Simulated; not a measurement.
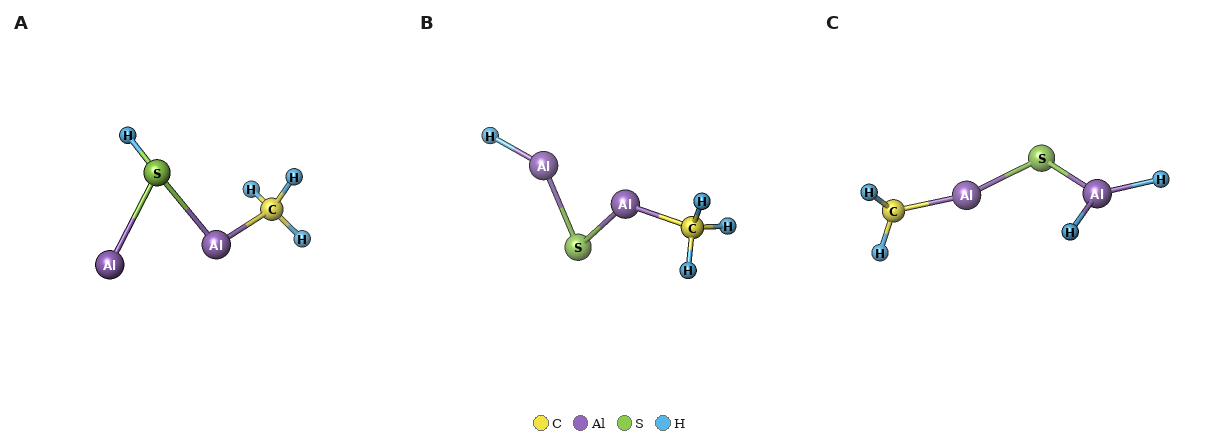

3 stationary structures of one formula. Geometries: PBE0-D4/def2-TZVP. Electronic energies: RHF-CCSD(T) (frozen core)/def2-TZVPP, without zero-point energy. No frequency run is at hand to confirm each as a minimum. Each is one conformer, not always the lowest.

Which structure is the most stable?

B is lowest; A lies 33.8 kcal/mol above it (C1), C lies 40.9 kcal/mol above it (Cs).

Cost: 3 timed runs behind this (CCSD(T)/def2-TZVPP; inputs of 8 atoms) took 70 to 85 s of wall time each, on 2 threads of Arm Neoverse V1. The hosts were shared with other jobs. The program was a development build.
